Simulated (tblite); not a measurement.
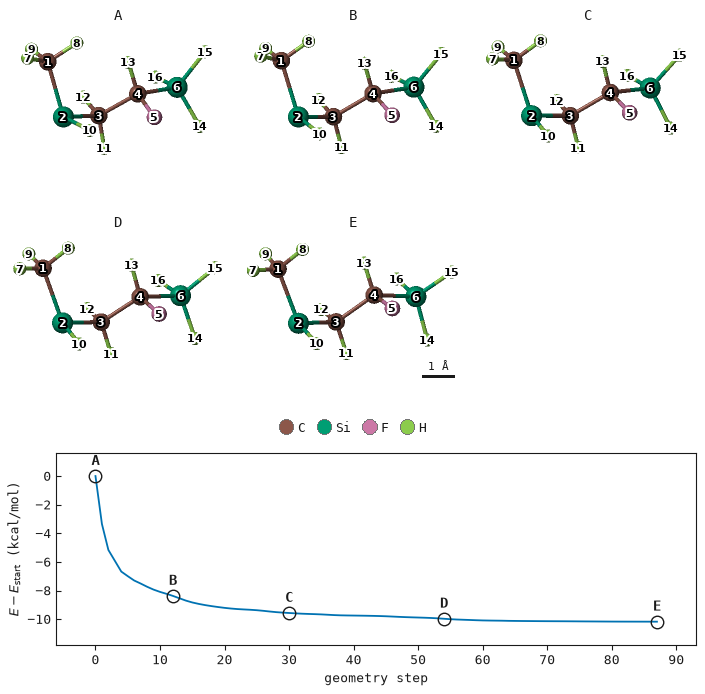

Frames of a relaxation of C$_{3}$H$_{10}$FSi$_{2}$ (multiplicity 2), marked on the history of the run. A ball-and-stick model, seen at a tilt.

Method: GFN2-xTB geometry optimisation, gas phase in tblite. 

Describe the path.

After 87 geometry steps the energy has fallen by 10.2 kcal/mol. The largest move after the best rigid fit is that of H15, 0.58 Å. By element the largest moves are H 0.58 Å, F 0.52 Å, C 0.22 Å, Si 0.21 Å. Near-neighbour distances that change, for instance: C4–Si6 1.846 → 1.922 Å, Si2–H10 1.503 → 1.462 Å, C1–H8 1.128 → 1.089 Å, C1–Si2 1.865 → 1.901 Å. Among the angles between lasting bonds that change: H11–C3–H12 114.6° → 107.1°, F5–C4–H13 111.2° → 104.5°, Si2–C3–C4 105.3° → 111.8°. Among other motions, groups turn about C4–Si6 by about 25°. From step 0 to 12: H10 moves most (0.21 Å), energy −8.38 kcal/mol. From step 12 to 30: H10 moves most (0.22 Å), energy −1.19 kcal/mol. From step 30 to 54: H15 moves most (0.26 Å), energy −0.40 kcal/mol. From step 54 to 87: F and H atoms move most (0.18 Å), energy −0.20 kcal/mol.

The GFN2-xTB geometry optimisation behind this (16 atoms in its input) needed 0.44 s (wall time) on one thread of Arm Neoverse V2, with a peak memory of 0.18 GiB. The host was shared with other jobs, which can slow a run.
